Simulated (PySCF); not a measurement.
# C₄H₈F₃NSi₂: what the fields show

```xyz
18

C    -0.7654   -1.9685    0.1186
Si   -0.5751   -0.1371   -0.3777
Si   -1.5161    1.4731    1.0226
C    -1.2761   -0.0477   -2.1184
N    -1.7539    0.0263   -3.1574
C     1.2968    0.1512   -0.7708
C     2.0618    0.3879    0.4894
F     3.3896    0.4853    0.3047
F     1.6908    1.5273    1.1101
F     1.8866   -0.5911    1.3987
H    -0.2483   -2.1796    1.0510
H    -1.8127   -2.2215    0.2584
H    -0.3678   -2.6399   -0.6398
H    -1.1277    2.8245    0.6190
H    -1.1026    1.2438    2.4068
H    -2.9753    1.3600    0.9534
H     1.7422   -0.7087   -1.2708
H     1.4444    1.0212   -1.4094
```

Geometry: GFN2-xTB.

Computed with PBE0/pcSseg-1, SCF density, gas phase, non-relativistic in PySCF 2.14.0.

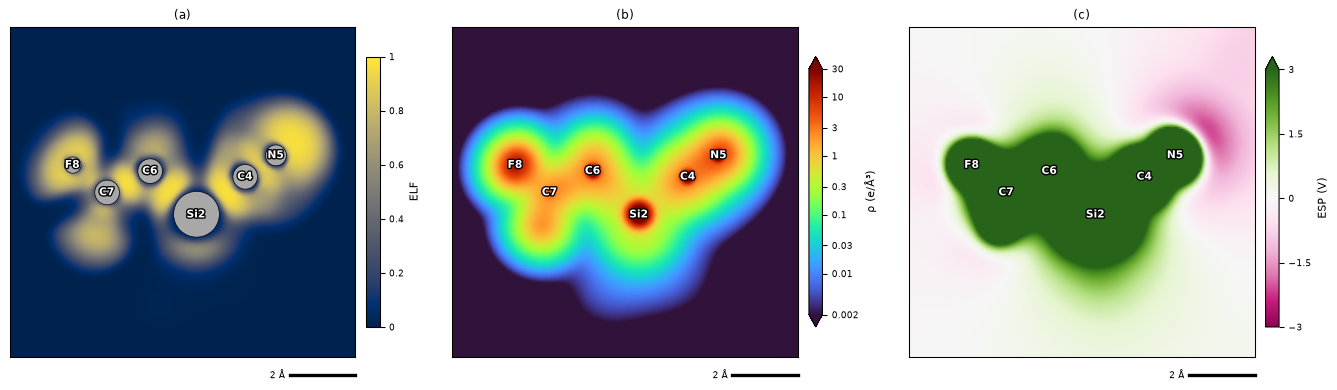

Figure 1. (a) electron localisation function; (b) total electron density; (c) molecular electrostatic potential on the plane of atoms C4, Si2 and C6. Grey discs cover the atomic cores in the ELF map.

Question: Interpret the plot.

Answer:
- Atoms in the plane: Si, C, N and F.
- C–N (1.15 Å): ρ is about 3.6 e/Å³ halfway; the ELF peaks at about 0.90 between the atoms; a multiple bond.
- C–F (1.34 Å): the density is about 2.3 e/Å³ at the midpoint, with its minimum of 1.9 e/Å³ about 0.5 Å from C; the ELF peaks at about 0.85 between the atoms: a polar covalent bond.
- C–C (1.49 Å): the density is about 1.8 e/Å³ at the midpoint; the ELF peaks at about 0.95 between the atoms: a covalent bond.
- C–Si (1.88 Å): ρ at the midpoint is about 0.87 e/Å³; the ELF peaks at about 1 between the atoms: a shared electron pair.
- C–Si (1.93 Å): ρ is about 0.87 e/Å³ halfway; the ELF peaks at about 0.95 between the atoms; a shared electron pair.
- The ELF also peaks beside F10, F8 and N5, away from the bonds: lone-pair regions.
- In this plane, outside the dense part of the molecule, the potential is most negative (−2.1 V) near N5.

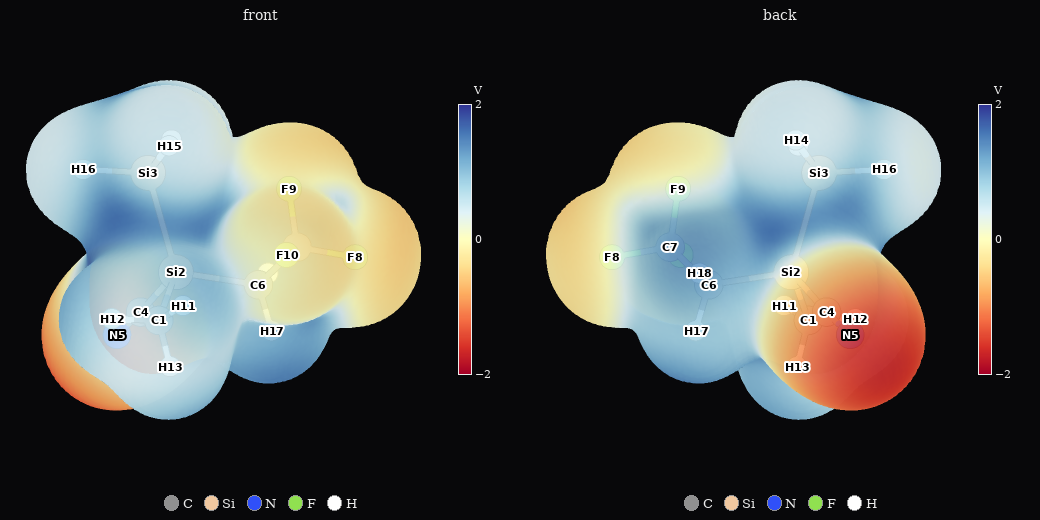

Figure 2. The molecular electrostatic potential painted on the density surface at 0.002 e/bohr³, seen from the front and from behind; the colour scale runs from red (negative) to blue (positive).

Question: Describe the electrostatic potential map.

Answer: The most negative region (about −1.7 V, or −39 kcal/mol for a unit charge) lies over N5, the most positive (about +1.6 V, or +37 kcal/mol for a unit charge) over Si2 and Si3. N5 is a likely acceptor of a hydrogen bond.

Question: How polar is the molecule by this calculation?

Answer: Its dipole moment is 2.19 D.

The PBE0/pcSseg-1 NMR shielding run behind this (18 atoms in its input) needed 1.9 min (wall time) on one thread of Arm Neoverse N1, with a peak memory of 1.1 GiB. The host was shared with other jobs, which can slow a run.
